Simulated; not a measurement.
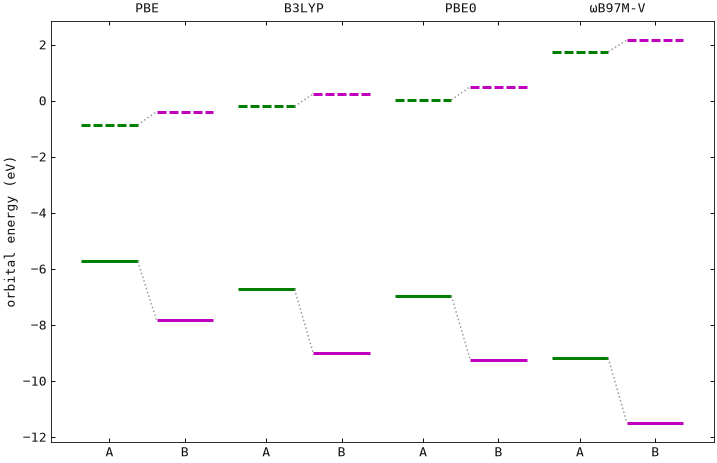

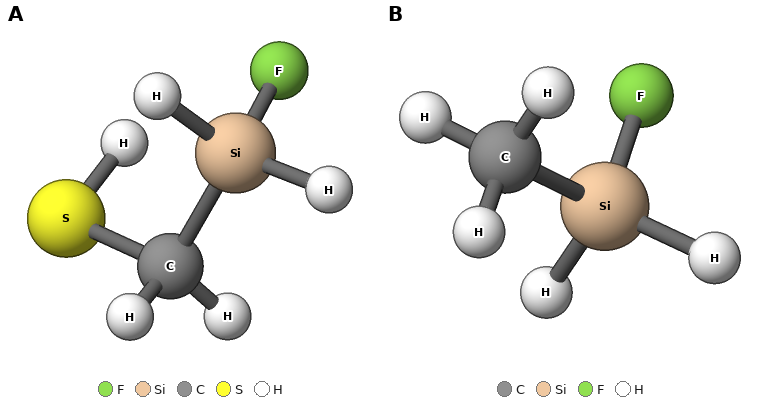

One change: A, CH₅FSSi (SMILES F[SiH2]CS), becomes B, CH₅FSi (SMILES C[SiH2]F). SH on C is replaced by H. HOMO (solid) and LUMO (dashed) computed in def2-TZVPP at PBE0-D4/def2-TZVP geometries, both minima by their frequencies, gas phase. Empty levels above zero depend strongly on the basis.

What does the change do to HOMO and LUMO?

PBE: the HOMO falls by 2.09 eV, the LUMO rises by 0.47 eV, and the separation goes from 4.87 to 7.43 eV. B3LYP: the HOMO falls by 2.29 eV, the LUMO rises by 0.45 eV, and the separation goes from 6.52 to 9.27 eV. PBE0: the HOMO falls by 2.27 eV, the LUMO rises by 0.47 eV, and the separation goes from 7.00 to 9.73 eV. ωB97M-V: the HOMO falls by 2.33 eV, the LUMO rises by 0.42 eV, and the separation goes from 10.93 to 13.68 eV.

Do the functionals agree on the effect?

They agree on the direction for both levels; the HOMO shift lies between −2.33 and −2.09 eV and the LUMO shift between 0.42 and 0.47 eV, while the separations themselves differ by up to 6.2 eV between functionals.

Caveats: one conformer of each flexible molecule.
